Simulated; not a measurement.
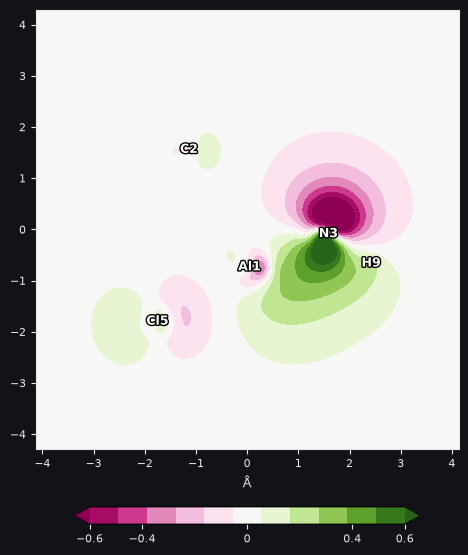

Figure 1: AlClHN···CH4. The HOMO−1 on the plane of atoms Al1, N3 and H9 (values in Å⁻³ᐟ²; the overall sign is arbitrary).

The product side of a reaction path; geometry: PBE0-D4/def2-TZVP.

Theory: RKS PBE0-D4/def2-TZVPP.

```json
{"atom": "Al", "x (Å)": "-0.9270", "y (Å)": "-0.3726", "z (Å)": "-0.8505"}
{"atom": "C", "x (Å)": "0.7957", "y (Å)": "0.7329", "z (Å)": "0.7102"}
{"atom": "N", "x (Å)": "-0.5255", "y (Å)": "-1.9372", "z (Å)": "-0.4072"}
{"atom": "H", "x (Å)": "0.1892", "y (Å)": "-0.1483", "z (Å)": "0.9832"}
{"atom": "Cl", "x (Å)": "-1.6765", "y (Å)": "1.4535", "z (Å)": "-1.5246"}
{"atom": "H", "x (Å)": "0.3470", "y (Å)": "1.6562", "z (Å)": "1.0675"}
{"atom": "H", "x (Å)": "1.0135", "y (Å)": "0.8206", "z (Å)": "-0.3625"}
{"atom": "H", "x (Å)": "1.7564", "y (Å)": "0.5486", "z (Å)": "1.1903"}
{"atom": "H", "x (Å)": "-0.9726", "y (Å)": "-2.7538", "z (Å)": "-0.8065"}
```

Q: Describe this orbital and give its energy.

A: It lies mainly on N3 (about 70 %), Al1 (about 20 %) and H9 (about 5 %). Its energy is −6.78 eV.

The PBE0-D4/def2-TZVPP run behind this (9 atoms in its input) needed 2 s (wall time) on 4 threads of Arm Neoverse V2. The command was `dft run in.yaml --threads 4 --pin off --events-out ev --progress --plain --max-ram 9574MiB`. The host was shared, so the time is rough. The program was a development build.
